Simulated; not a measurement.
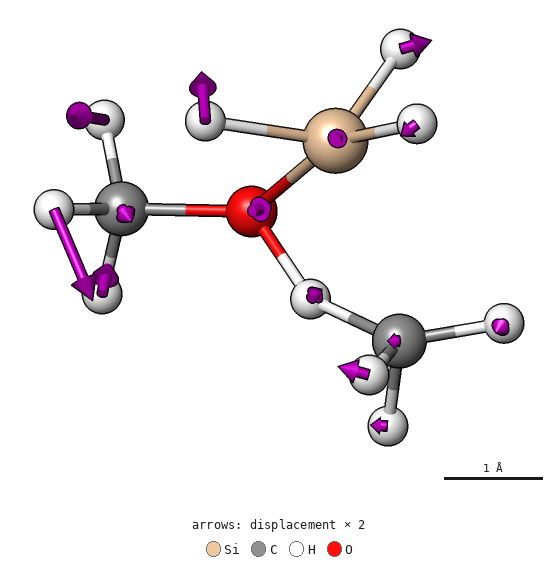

A constrained relaxation of C₂H₁₀OSi. The starting structure is drawn; purple arrows show the displacements, magnified 2 times. The two geometries are superimposed by the best rigid fit.

A ball-and-stick model, seen from a free direction.

The reaction that was planned forms Si1–O7, C2–H6 and breaks Si1–C2, H6–O7 (atoms numbered from 1 in input order).

These are results of RKS PBE0-D4/def2-SVP, not measurements. Set-up: held fixed: the distance between atoms 1 (Si) and 7 (O), the distance between atoms 2 (C) and 6 (H), the distance between atoms 1 (Si) and 2 (C), the distance between atoms 6 (H) and 7 (O), counting from 1; force threshold 0.04 eV/Å; at most 150 steps.

### Atoms of which element are displaced furthest, and by how much?

Hydrogen: up to 0.52 Å, against 0.18 Å for oxygen.

### What did the optimiser do to the structure, and how much energy did it gain?

Over 12 geometry steps the energy falls by 0.128 eV. Largest force component left free by the constraints: 0.64 eV/Å at the start, 0.019 eV/Å at the end. The atom that moves furthest after the best rigid fit is an H atom (0.52 Å). By element the largest moves are H 0.52 Å, O 0.18 Å, C 0.12 Å, Si 0.11 Å. Among the contacts that change: H–Si 1.457 → 1.493 Å, H–Si 1.490 → 1.517 Å, C–H 1.085 → 1.099 Å. Bond angles that change, for instance: H–O–C 128.9° → 119.5°, Si–O–C 131.4° → 122.3°, H–Si–H 124.7° → 117.8°. Among other motions, groups turn about C–O by about 25°.

Run time: the PBE0-D4/def2-SVP run behind this (14 atoms in its input) took 13 s of wall time on 8 threads of Arm Neoverse V2. Launch command: `dft run in.yaml --threads 8 --pin off --events-out ev --progress --plain --max-ram 19148MiB`. The host was shared, and the program was a development build.
